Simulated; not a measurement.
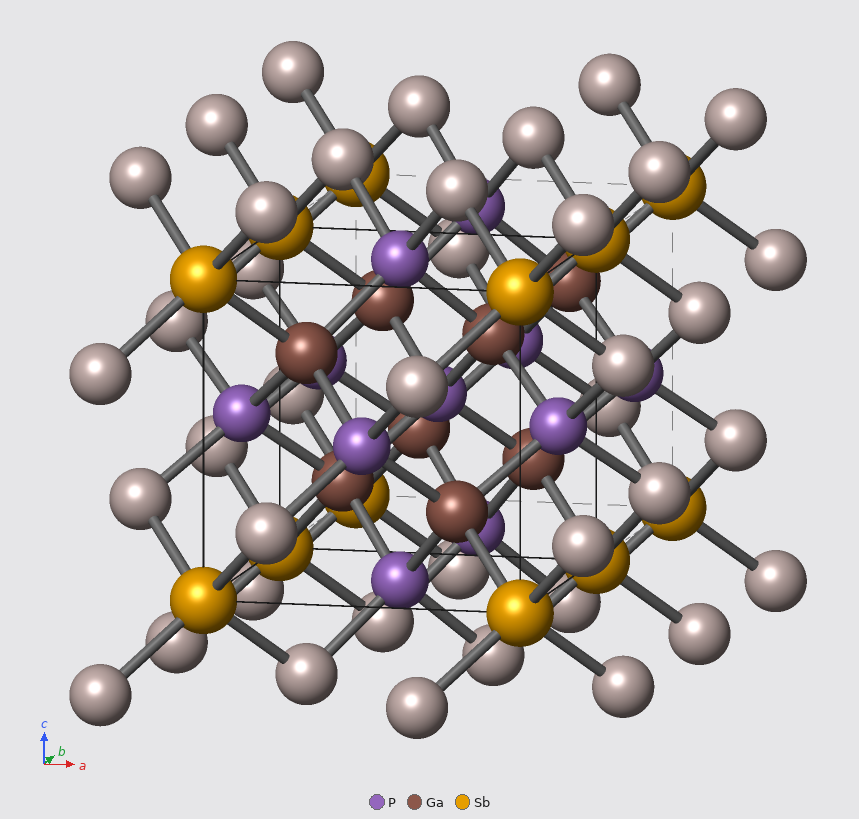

We look at a ball-and-stick model of the crystal slightly off an axis. The picture spans 1×2×1 cells, one conventional unit cell being drawn with solid lines. Bonded atoms from the next cells complete the picture, in fainter colours.

Ga4SbP3, space group P-43m (No. 215), a = 5.62 Å, b = 5.62 Å, c = 5.62 Å, α = 90.00°, β = 90.00°, γ = 90.00°.

Method: difference of finished runs, DFT, PBE0, plane waves, PAW; E_cut = 420 eV.

> Classify it as metallic or gapped, with the value.

A semiconductor at this level, with a gap of 1.71 eV.

Provenance: a structure type filled with these elements by a generator (whether the compound takes this form wasn't checked). Earlier steps of the study may have refined or changed the cell and positions. It was the input of a calculation with the program.
